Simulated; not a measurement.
A series of calculations on C3H9AsO

Part 1: Relaxation

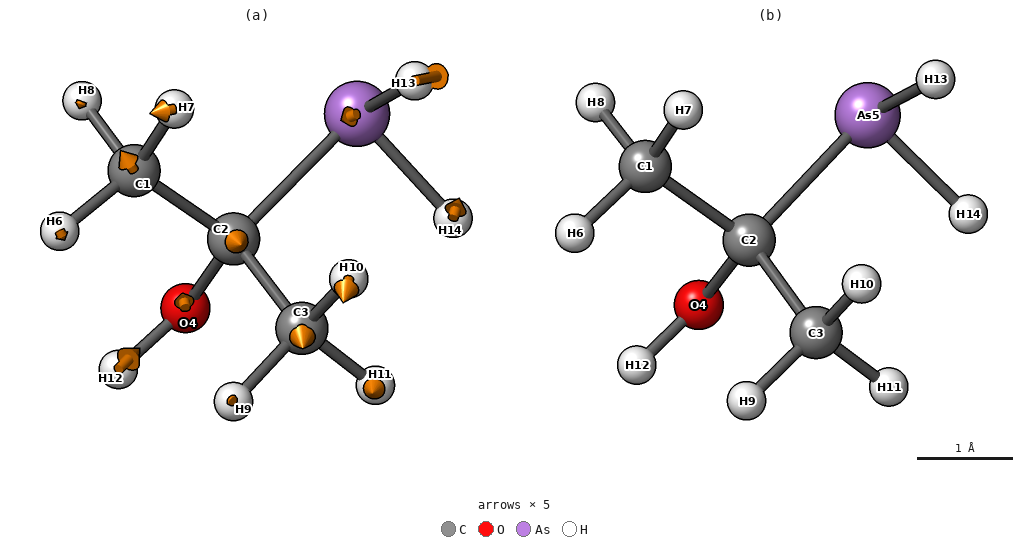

The structure of C₃H₉AsO before (left) and after (right) a relaxation, at one scale. The orange arrows give the displacements, magnified 5 times.

Style: ball-and-stick. Shown at a tilt.

The run was meant to prepare an end point of a later path (inversion) calculation, from a guessed geometry; whether the relaxed structure still is that end point isn't judged here.

Level of theory: RKS PBE0-D4/def2-SVP.

Input
```yaml
crystal:
  periodic: [false, false, false]
  atoms:
    - { symbol: C, position_ang: [-0.9542, 1.0242, 0.3583] }
    - { symbol: C, position_ang: [-0.3196, -0.245, -0.0592] }
    - { symbol: C, position_ang: [1.0469, -0.3387, 0.5641] }
    - { symbol: O, position_ang: [-1.0286, -1.3296, 0.3276] }
    - { symbol: As, position_ang: [-0.1552, -0.2892, -2.0526] }
    - { symbol: H, position_ang: [-1.106, 1.1478, 1.4497] }
    - { symbol: H, position_ang: [-0.384, 1.9437, -0.0005] }
    - { symbol: H, position_ang: [-1.9776, 1.1396, -0.1117] }
    - { symbol: H, position_ang: [1.0089, -0.2861, 1.7281] }
    - { symbol: H, position_ang: [1.7265, 0.5009, 0.266] }
    - { symbol: H, position_ang: [1.5541, -1.2979, 0.3158] }
    - { symbol: H, position_ang: [-1.1744, -1.3065, 1.3369] }
    - { symbol: H, position_ang: [0.9518, 0.7957, -2.0816] }
    - { symbol: H, position_ang: [0.7984, -1.4882, -2.012] }
basis:
  gaussian: { orbitals: def2-SVP }
hamiltonian:
  xc: pbe0
  dispersion: d4
relax:
  f_tol: 0.015
  max_steps: 40
output:
  orbitals: {}
```

Launched with:
```bash
dft run input.yaml --threads 2 --pin off --max-ram 3072MiB --backend cpu --events-out ev --progress --plain --runs-dir out
```

What changed between the two?

The atom that moves furthest after the best rigid fit is H13 (0.14 Å). By element the largest moves are H 0.14 Å, C 0.08 Å, As 0.05 Å, O 0.05 Å. Among the contacts that change: C2–O4 1.352 → 1.414 Å, C3–H9 1.166 → 1.106 Å, O4–H12 1.020 → 0.966 Å, C1–C2 1.479 → 1.523 Å. Bond angles that change, for instance: O4–C2–As5 108.1° → 102.0°, C2–C1–H6 115.6° → 109.8°, H7–C1–H8 103.8° → 108.7°. The energy falls by 37.8 kJ/mol in 6 geometry steps. The largest force component goes from 2.7 to 0.0075 eV/Å. Cost: 42 s on 2 threads of Arm Neoverse V1, on a shared host, peak memory 0.4 GiB.

Part 2: Relaxation

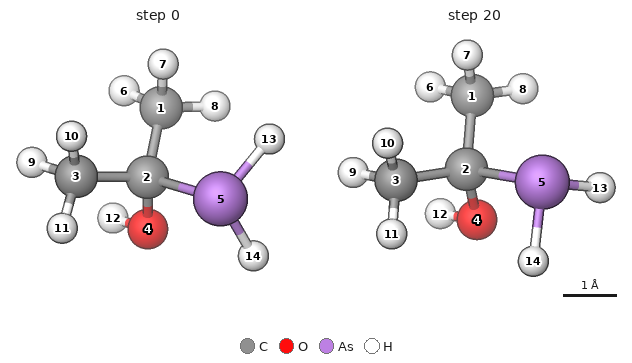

The structure of C₃H₉AsO before (left) and after (right) a relaxation, at one scale.

The picture is a ball-and-stick view, seen at a tilt.

The run was meant to prepare an end point of a later path (inversion) calculation, from a guessed geometry; whether the relaxed structure still is that end point isn't judged here.

Method: RKS PBE0-D4/def2-SVP.

The input:
```yaml
crystal:
  periodic: [false, false, false]
  atoms:
    - { symbol: C, position_ang: [-0.9542, 1.0242, 0.3583] }
    - { symbol: C, position_ang: [-0.3196, -0.245, -0.0592] }
    - { symbol: C, position_ang: [1.0469, -0.3387, 0.5641] }
    - { symbol: O, position_ang: [-1.0286, -1.3296, 0.3276] }
    - { symbol: As, position_ang: [-0.1552, -0.2892, -2.0526] }
    - { symbol: H, position_ang: [-1.106, 1.1478, 1.4497] }
    - { symbol: H, position_ang: [-0.384, 1.9437, -0.0005] }
    - { symbol: H, position_ang: [-1.9776, 1.1396, -0.1117] }
    - { symbol: H, position_ang: [1.0089, -0.2861, 1.7281] }
    - { symbol: H, position_ang: [1.7265, 0.5009, 0.266] }
    - { symbol: H, position_ang: [1.5541, -1.2979, 0.3158] }
    - { symbol: H, position_ang: [-1.1744, -1.3065, 1.3369] }
    - { symbol: H, position_ang: [-1.11964, 0.90756, -2.25492] }
    - { symbol: H, position_ang: [-1.22502, -1.37894, -2.1813] }
basis:
  gaussian: { orbitals: def2-SVP }
hamiltonian:
  xc: pbe0
  dispersion: d4
relax:
  f_tol: 0.015
  max_steps: 40
```

Run as
```bash
dft run input.yaml --threads 2 --pin off --max-ram 3072MiB --backend cpu --events-out ev --progress --plain --runs-dir out
```

Question: What changed between the two?

Answer: After 17 accepted moves (20 points after the start) the energy has fallen by 45.3 kJ/mol. Largest force component: 2.7 eV/Å at the start, 0.0049 eV/Å at the end. The line search rejected the trial steps at points 9, 16, 19 of the run, counted from 0. The forces were under the threshold at step 5 (counted from 0), but the run went on from there. The atom that moves furthest after the best rigid fit is H13 (1.15 Å). By element the largest moves are H 1.15 Å, As 0.34 Å, O 0.33 Å, C 0.25 Å. Near-neighbour distances that change, for instance: C3–H9 1.166 → 1.105 Å, C2–O4 1.352 → 1.409 Å, O4–H12 1.020 → 0.967 Å, C1–C2 1.479 → 1.524 Å. Among the angles between lasting bonds that change: C2–C1–H6 115.6° → 109.8°, H7–C1–H8 103.8° → 108.7°, H13–As5–H14 96.0° → 92.3°. Among other motions, groups turn about C2–As5 by about 60°. Cost: 110 s on 2 threads of Arm Neoverse V1, with other jobs on the host, peak memory 0.4 GiB.

Part 3: Path

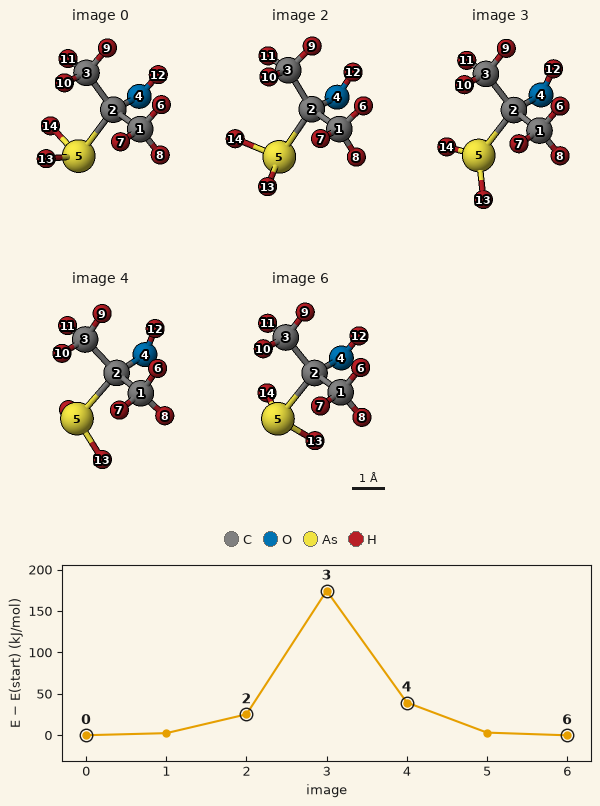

A search for the minimum-energy path of C3H9AsO by the nudged elastic band. Images are numbered from 0 (start) to 6 (end). A ball-and-stick model, seen at a tilt.

The calculation used an electronic-structure code, RKS PBE0-D4/def2-SVP.

Input
```yaml
crystal:
  periodic: [false, false, false]
  atoms:
    - { symbol: C, position_ang: [-0.975341, 1.081689, 0.3569] }
    - { symbol: C, position_ang: [-0.267145, -0.20909, -0.032473] }
    - { symbol: C, position_ang: [1.100738, -0.316807, 0.622553] }
    - { symbol: O, position_ang: [-1.062889, -1.331442, 0.294032] }
    - { symbol: As, position_ang: [-0.197271, -0.315304, -2.036037] }
    - { symbol: H, position_ang: [-1.094047, 1.127018, 1.454712] }
    - { symbol: H, position_ang: [-0.406015, 1.97265, 0.050381] }
    - { symbol: H, position_ang: [-1.976952, 1.129513, -0.095128] }
    - { symbol: H, position_ang: [0.991548, -0.286848, 1.723091] }
    - { symbol: H, position_ang: [1.764004, 0.511024, 0.33228] }
    - { symbol: H, position_ang: [1.585087, -1.26661, 0.355296] }
    - { symbol: H, position_ang: [-1.188006, -1.334593, 1.251523] }
    - { symbol: H, position_ang: [0.937563, 0.698613, -2.183025] }
    - { symbol: H, position_ang: [0.775725, -1.489111, -2.065206] }
basis:
  gaussian: { orbitals: def2-SVP }
hamiltonian:
  xc: pbe0
  dispersion: d4
neb:
  order_check: false
  images: 5
  f_tol: 0.03
  max_iterations: 60
  initial_path: idpp
  final_atoms:
    - { symbol: C, position_ang: [-0.83451351, 1.14429019, 0.34387971] }
    - { symbol: C, position_ang: [-0.06980064, -0.11345714, -0.05085712] }
    - { symbol: C, position_ang: [1.16194623, -0.31231046, 0.82426631] }
    - { symbol: O, position_ang: [-0.90926055, -1.24361614, 0.01089308] }
    - { symbol: As, position_ang: [0.5297595, 0.0797068, -1.95535471] }
    - { symbol: H, position_ang: [-1.15813185, 1.06961815, 1.39794863] }
    - { symbol: H, position_ang: [-0.21793925, 2.05109386, 0.25042353] }
    - { symbol: H, position_ang: [-1.73509162, 1.26379631, -0.27652143] }
    - { symbol: H, position_ang: [0.85747153, -0.40372751, 1.88270423] }
    - { symbol: H, position_ang: [1.86219866, 0.53375053, 0.75319459] }
    - { symbol: H, position_ang: [1.6929961, -1.23485114, 0.54650641] }
    - { symbol: H, position_ang: [-1.19914719, -1.33793447, 0.92816565] }
    - { symbol: H, position_ang: [-0.86860262, -0.12873171, -2.52338643] }
    - { symbol: H, position_ang: [0.8751142, -1.39692528, -2.10296346] }
```

Command:
```bash
dft run input.yaml --threads 2 --pin off --max-ram 3072MiB --backend cpu --events-out ev --progress --plain --runs-dir out
```

Q: What happens along the path, and what is the barrier?

A: The motion is an umbrella inversion at As5. No bond forms or breaks between the ends. Bond angles that change up to the highest image, for instance: C2–As5–H14 94.7° → 121.9°, H13–As5–H14 92.0° → 118.5°. The barrier is about 174.5 kJ/mol in both directions, with image 3 at the top; the ends have nearly the same energy. The band converged in 7 iterations, with a climbing image at the top.

The run took 3.5 min on 2 threads of Arm Neoverse V1 (shared host), peak memory 0.4 GiB.
